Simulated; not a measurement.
**PaIr3: 5 runs along one coordinate**

System: PaIr3 (4 atoms in the cell).
Method: DFT LDA, scalar-relativistic, plane waves, PAW, spin-polarised.

The 5 runs differ only in the geometry, by an even scaling of the cell at fixed fractional positions.

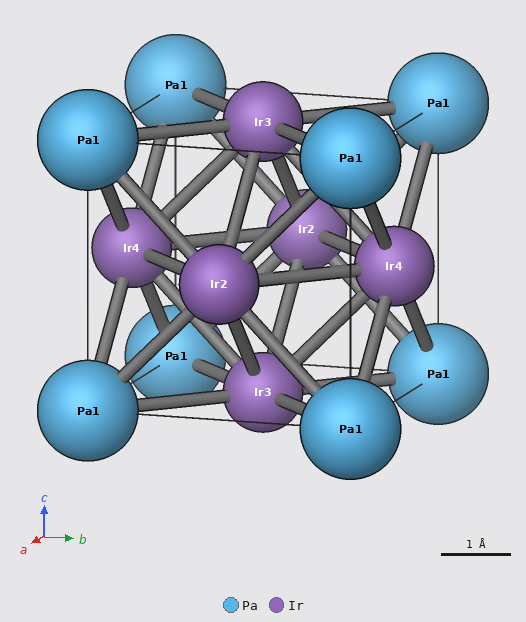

Figure 1. The structure of run 3 (ball-and-stick view of the cell of the calculation, seen slightly off an axis; atoms are numbered from 1 in the order of the input).

## Input of run 3
```yaml
crystal:
  lattice:
    - [4.0171294096, 0.0, 0.0]
    - [0.0, 4.0171294096, 0.0]
    - [0.0, 0.0, 4.0171294096]
  atoms:
    - { symbol: Pa, position: [0.0, 0.0, 0.0], spin: 0.05 }
    - { symbol: Ir, position: [0.0, 0.5, 0.5] }
    - { symbol: Ir, position: [0.5, 0.5, 0.0] }
    - { symbol: Ir, position: [0.5, 0.0, 0.5] }
basis:
  ecutwfc: 420
  ecutrho_ratio: 4
kpoints:
  mp_grid: { grid: [8, 8, 8] }
hamiltonian:
  xc: lda
scf:
  occupations: { method: gaussian, width: 0.05 }
output:
  forces: true
  stress: true
  eigenvalues: true
  populations: true
magnetization:
  spin_polarized: true
```

Command:
```bash
dft run input.yaml --threads 4 --pin off --max-ram 4096MiB --backend cpu --events-out ev --progress --plain --runs-dir out
```

Run 4 differs from it as follows:
```diff
-    - [4.0171294096, 0.0, 0.0]
-    - [0.0, 4.0171294096, 0.0]
-    - [0.0, 0.0, 4.0171294096]
+    - [4.0437336909, 0.0, 0.0]
+    - [0.0, 4.0437336909, 0.0]
+    - [0.0, 0.0, 4.0437336909]
```

## Results, with one run withheld

```tsv
run	volume per atom (Å³)	free energy per atom, from the lowest run given (meV)	pressure (GPa)
1	15.882	6.24	6.30
2	16.184	0.03	0.41
3	16.206	0.00	0.00
4	16.531	?	?
5	17.002	33.11	−12.74
```

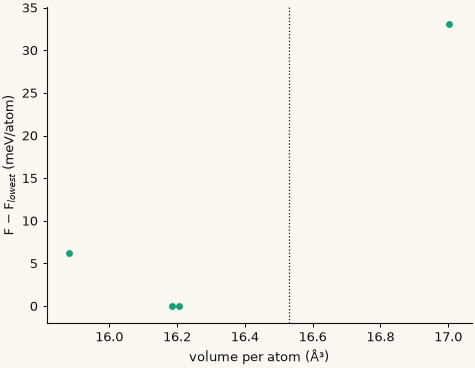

Figure 2. Free energy per atom of the runs given; the dotted line marks run 4.

What should run 4 give?

A quadratic polynomial in V^(−2/3) (the Birch–Murnaghan form), fitted to the 4 runs given, misses them by under 0.01 meV per atom. With x = V^(−2/3) − 0.15549 Å⁻², it reads F = 0.58354 − 1795.4 x + 1.3783e+06 x² (meV per atom). At run 4 it gives 5.75 meV per atom, and the run itself gives 5.80. The slope of the fit gives a pressure −dF/dV of −5.60 GPa there, and the run prints −5.63 GPa. The fit has its minimum at 16.208 Å³ per atom, where V d²F/dV² gives 295 GPa: the bulk modulus at this level, since symmetry fixes the shape and the positions.

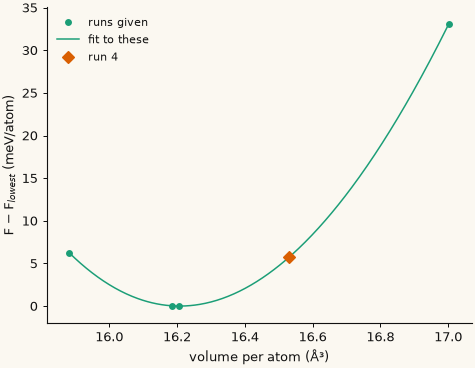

Figure 3. The fit and the withheld run.

## Output, shortened to warnings, some set-up lines, iterations and results (run 4)
```
Warning: where an SCF of this run starts from atoms to list the orders of its open shells, Pa (site 0, from 0) starts with 1.24 μB on its 5f shell, in the place of the 0.05 μB that the deck gives it: an open f shell starts with all that it can hold by Hund's first rule. To start from spheres of the given moment, type scf.initial_density.shell_occupations: []
WARN: the starting moments were not kept: the SCF closed with an absolute magnetisation of 2.9e-6 μB, where they sum to 0.05 μB in size (1 site). That is at most 0.1 of that sum. Measured as dr2_m measures the in/out step, that magnetisation stands 6.5e-13 eV from none, at or under the dr2_threshold of 1.0e-7 eV: it is no larger than a step whose dr2_m would equal this threshold. The system may …
Basis set: ecut = 420 eV, 1309 PW (Γ)
Symmetry: 48 space group operations
k-points: 35 of 512
Initial density: superposition of atomic densities (chi_scale 0.1, normalization cell, long waves kept (reshape's long-wave potential 0.00 eV rms))
[...]
SCF iter   1: F=—  HF=-48274.026262 eV  |F-HF|=—  |Δ(HF+E_count)|=         —  Δρ=5.79e-2 (↑5.79e-2 ↓5.29e-2)  dr2=6.02e0  dr2_m=7.96e-1  M=0.032 μB ∫|m|=0.113 μB  β_m=0.30  …
SCF iter   2: F=—  HF=-48272.974015 eV  |F-HF|=—  |Δ(HF+E_count)|=    1.05e0  Δρ=3.91e-2 (↑3.91e-2 ↓3.36e-2)  dr2=2.21e0  dr2_m=3.99e-1  M=0.013 μB ∫|m|=0.094 μB  β_m=0.56  …
SCF iter   3: F=—  HF=-48272.300628 eV  |F-HF|=—  |Δ(HF+E_count)|=   6.73e-1  Δρ=7.38e-3 (↑7.38e-3 ↓5.06e-3)  dr2=7.16e-2  dr2_m=1.03e-2  M=0.006 μB ∫|m|=0.035 μB  β_m=0.77  …
SCF iter   4: F=—  HF=-48272.275344 eV  |F-HF|=—  |Δ(HF+E_count)|=   2.53e-2  Δρ=1.24e-3 (↑1.14e-3 ↓1.24e-3)  dr2=8.70e-3  dr2_m=1.16e-5  M=0.001 μB ∫|m|=0.006 μB  β_m=0.88  …
SCF iter   5: F=—  HF=-48272.274466 eV  |F-HF|=—  |Δ(HF+E_count)|=   8.78e-4  Δρ=5.62e-4 (↑5.62e-4 ↓4.72e-4)  dr2=1.57e-3  dr2_m=3.92e-6  M=-0.000 μB ∫|m|=0.001 μB  β_m=0.94  …
SCF iter   6: F=—  HF=-48272.273990 eV  |F-HF|=—  |Δ(HF+E_count)|=   4.76e-4  Δρ=1.02e-4 (↑1.02e-4 ↓8.47e-5)  dr2=2.87e-5  dr2_m=4.06e-7  M=-0.000 μB ∫|m|=0.001 μB  β_m=0.97  …
SCF iter   7: F=—  HF=-48272.274027 eV  |F-HF|=—  |Δ(HF+E_count)|=   3.72e-5  Δρ=8.51e-5 (↑8.14e-5 ↓8.51e-5)  dr2=2.66e-5  dr2_m=9.25e-9  M=-0.000 μB ∫|m|=0.000 μB  β_m=0.99  …
SCF iter   8: F=—  HF=-48272.274067 eV  |F-HF|=—  |Δ(HF+E_count)|=   4.01e-5  Δρ=6.44e-5 (↑5.48e-5 ↓6.44e-5)  dr2=1.45e-5  dr2_m=3.37e-8  M=-0.000 μB ∫|m|=0.000 μB  β_m=0.99  …
SCF iter   9: F=—  HF=-48272.274082 eV  |F-HF|=—  |Δ(HF+E_count)|=   1.47e-5  Δρ=1.61e-5 (↑1.09e-5 ↓1.61e-5)  dr2=7.80e-7  dr2_m=6.82e-9  M=-0.000 μB ∫|m|=0.000 μB  β_m=1.00  …
SCF iter  10: F=—  HF=-48272.274083 eV  |F-HF|=—  |Δ(HF+E_count)|=   8.25e-7  Δρ=3.56e-6 (↑2.57e-6 ↓3.56e-6)  dr2=4.71e-8  dr2_m=2.17e-10  M=-0.000 μB ∫|m|=0.000 μB  β_m=1.00 …
SCF iter  11: F=-48272.274083 eV  HF=-48272.274083 eV  |F-HF|=1.08e-8  |Δ(HF+E_count)|=   3.14e-8  Δρ=1.59e-6 (↑1.59e-6 ↓1.44e-6)  dr2=1.19e-8  dr2_m=4.39e-12  M=-0.000 μB …
SCF 1 converged in 11 iterations: F = -48272.274083 eV  dr2 = 1.19e-8
WARN: the starting moments were not kept: the SCF closed with an absolute magnetisation of 2.9e-6 μB, where they sum to 0.05 μB in size (1 site). That is at most 0.1 of that sum. Measured as dr2_m measures the in/out step, that magnetisation stands 6.5e-13 eV from none, at or under the …
SCF converged after 11 iterations
Magnetization: -0.0000 μB (32.0000 up, 32.0000 down)
Absolute magnetization: 0.0000 μB (∫|ρ↑−ρ↓|, with the PAW one-centre terms)
Spin contamination: 0.0000 ħ² per cell (⟨S²⟩ above its minimum at these occupations)
Per-site moments (μB) at R_I (Å): [(-8.126797977551673e-7, 1.1794824995860074), (4.002678838844994e-7, 1.1794824995860074), (4.00267883667325e-7, 1.1794824995860074), (4.0026788377472134e-7, 1.1794824995860074)]
Free energy (F): -48272.274083 eV
Harris-Foulkes:  -48272.274083 eV  (|F-HF|=1.08e-8)
Internal energy: -48272.272519 eV  (E = F + TS)
E sigma→0 (E₀):  -48272.273301 eV
Entropy (-TS):   -0.001563 eV (-0.391 meV/atom)
Fermi energy:    23.421828 eV
--- Per-component energies (eV) ---
  E_band       = -236.169792
  E_kinetic    = 2126.823056
  E_local      = -3979.563253  (includes V_loc(G=0)·N_el)
  E_nonlocal   = 431.644309
  E_hartree    = 1543.980076
  E_xc         = -1038.040383
  E_vxc        = -1084.542320  (∫ρ·V_xc dr)
[...]
```

The program warns: some starting moments were not kept. Spin–orbit coupling is left out, which matters for Ir and Pa.

Timing: 5 timed runs behind this (LDA single point; inputs of 4 atoms) took 9.2 to 9.9 s of wall time each (median 9.9 s), on 4 threads (processor not recorded). The program was a development build.
